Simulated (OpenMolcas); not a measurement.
**C2H4O2Si (SMILES C=C1O[SiH2]O1): the dipole moment, rung by rung**

C2H4O2Si has 9 atoms, charge 0, and is taken as a singlet. SMILES: `C=C1O[SiH2]O1`. Geometry: relaxed at PBE0-D4/def2-TZVP.

Each level gives the dipole moment (D). The values are calculated.

```csv
level,kind,program,value (D),CPU time
HF/cc-pVDZ,Hartree–Fock,OpenMolcas,2.20,14 s
BLYP/cc-pVDZ,GGA,OpenMolcas,2.00,51 s
revPBE/cc-pVDZ,GGA,OpenMolcas,1.99,57 s
M06-L/cc-pVDZ,meta-GGA,OpenMolcas,2.18,72 s
r2SCAN/cc-pVDZ,meta-GGA,OpenMolcas,2.06,60 s
BHLYP/cc-pVDZ,global hybrid,OpenMolcas,2.11,63 s
M06-2X/cc-pVDZ,hybrid meta-GGA,OpenMolcas,2.04,76 s
PBE0/cc-pVDZ,global hybrid,OpenMolcas,2.05,60 s
```

The values span 1.99 to 2.20 D. Magnitudes only. CPU times are rough (shared hosts).

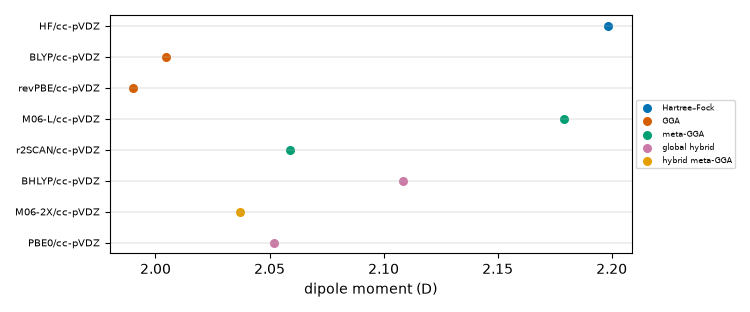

The values of the table, level by level.

Hardware used for the timed runs behind this: one thread of AMD EPYC 7R43 (Zen 3). The machines were shared with other jobs.
